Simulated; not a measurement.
## Ga₂As₂N: geometry relaxation

- system: Ga₂As₂N (slab, 10 atoms in the cell)
- method: DFT PBE+D3(BJ), scalar-relativistic, plane waves, PAW, PAW set soft_1

The input holds or restrains some coordinates. Forces given for the steps count only the free coordinates.

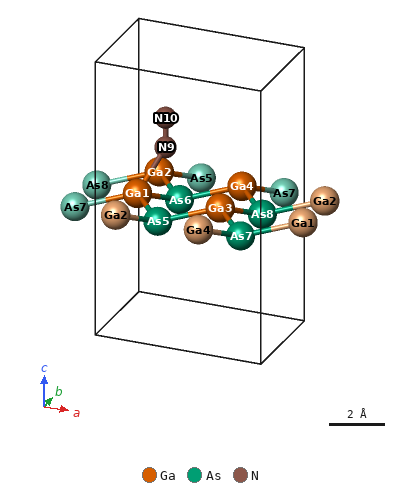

*The starting structure (ball-and-stick view of the cell of the calculation, with the vacuum cut short, seen slightly off an axis; neighbours outside the cell are drawn fainter; atoms are numbered from 1 in the order of the input). An atom can appear more than once, as a periodic image.*

The input
```yaml
crystal:
  lattice:
    - [8.0483015689, 0.0, 0.0]
    - [-4.0241507844, 6.9700336159, 0.0]
    - [0.0, 0.0, 17.1876032101]
  atoms:
    - { symbol: Ga, position: [0.1666666667, 0.3333333333, 0.2669134931] }
    - { symbol: Ga, position: [0.1666666667, 0.8333333333, 0.2669134931] }
    - { symbol: Ga, position: [0.6666666667, 0.3333333333, 0.2669134931] }
    - { symbol: Ga, position: [0.6666666667, 0.8333333333, 0.2669134931] }
    - { symbol: As, position: [0.3333333333, 0.1666666667, 0.2327258752] }
    - { symbol: As, position: [0.3333333333, 0.6666666667, 0.2327258752] }
    - { symbol: As, position: [0.8333333333, 0.1666666667, 0.2327258752] }
    - { symbol: As, position: [0.8333333333, 0.6666666667, 0.2327258752] }
    - { symbol: "N", position: [0.2777777778, 0.5555555556, 0.3530220669] }
    - { symbol: "N", position: [0.2777777778, 0.5555555556, 0.4170216826] }
basis:
  ecutwfc: 420
kpoints:
  mp_grid: { grid: [6, 6, 1] }
hamiltonian:
  xc: pbe
  pseudopotentials: { kind: paw, paw: { folder: soft_1 } }
  dispersion: d3bj
scf:
  occupations: { method: gaussian, width: 0.05 }
output:
  forces: true
  eigenvalues: true
relax:
  adjacent_minimum: "off"
  f_tol: 0.025
  max_steps: 30
  constraints: [{ sites: [] }, { sites: [8, 9], fix: xy }]
efield:
  axis: 3
  dipole_correction: true
  ramp_width: 0.04
```

Hardware: 2 threads of Arm Neoverse V1, 24 GiB of memory available, shared host.

Launch command:
```bash
dft run input.yaml --threads 2 --pin off --max-ram 6144MiB --backend cpu --events-out ev --progress --plain --runs-dir out
```

Log
```
Error: invalid value for `relax.constraints`: `sites: []` names no atom of the resolved cell
```

What the run reported

- outcome: refused by the program

What went wrong

The program refused the input: “invalid value for `relax.constraints`: `sites: []` names no atom of the resolved cell”

Cost: the PBE+D3(BJ) relaxation behind this (10 atoms in its input) lasted 0.06 s of wall time on 2 threads of Arm Neoverse V1. The machine was shared, and the program was a development build.
